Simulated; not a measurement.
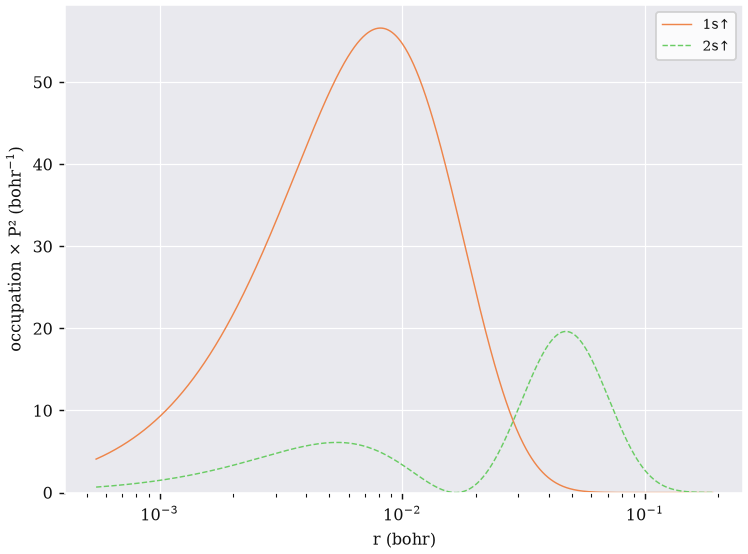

The U⁸⁹⁺ ion in the configuration [He] 2s1 (high spin). Method: scalar-relativistic Kohn-Sham, PBE, spin-polarised, spherical densities, finite nucleus; computed with the in-house radial solver.

The plot shows the radial probability densities P² of 2s up and 1s up, each times its occupation.

Describe it and give its main numbers.

Answer. 1s up: outer maximum at 0.00811 bohr, ⟨r⟩ = 0.0136 bohr, 0 nodes, eigenvalue −128.9 keV; 2s up: outer maximum at 0.0471 bohr, ⟨r⟩ = 0.0552 bohr, 1 node, eigenvalue −32.76 keV.

The run behind this took 0.07 s of wall time on one thread (processor not recorded).
